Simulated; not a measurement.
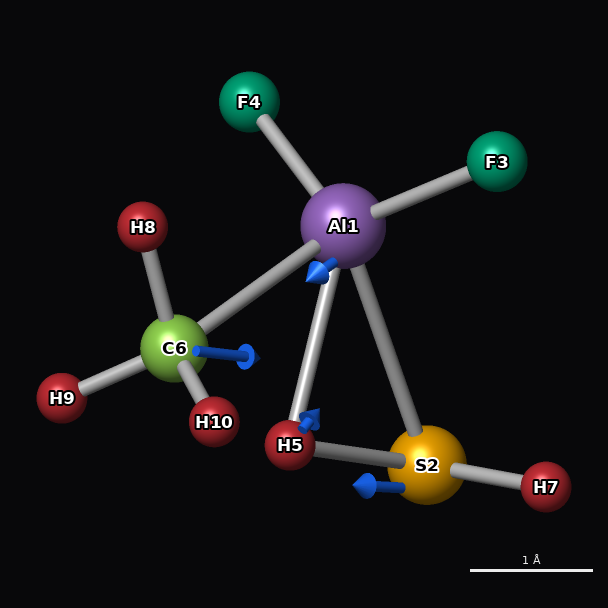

Arrows show the forces on the atoms, 1 Å of arrow for 1 eV/Å; forces under a tenth of the largest aren't drawn. Level of theory: PBE0-D4/def2-SVP.

### On which atom is the force largest, and how large is it?

On C6: 0.76 eV/Å.

### Which bond do the forces act along most?

Al1–C6, now 2.093 Å: the forces pull its atoms together, so a first step downhill shortens it.

List the force components in the frame of the picture (x right, y up, z towards the viewer), in eV/Å.

| atom | Fx | Fy | Fz |
| --- | --- | --- | --- |
| Al1 | −0.23 | −0.16 | 0.26 |
| S2 | −0.41 | 0.02 | 0.45 |
| F3 | −0.01 | 0.01 | −0.02 |
| F4 | −0.01 | 0.01 | −0.01 |
| H5 | 0.15 | 0.18 | −0.14 |
| C6 | 0.54 | −0.06 | −0.54 |
| H7 | −0.01 | 0.00 | −0.01 |
| H8 | −0.01 | −0.02 | 0.01 |
| H9 | 0.00 | 0.01 | 0.01 |
| H10 | 0.00 | 0.01 | 0.00 |

Cost: a run of the PBE0-D4/def2-SVP calculation behind this (10 atoms in its input) took 54 s (wall time) on 4 threads of Arm Neoverse V1. The host was shared, so the time is rough. The program was a development build.
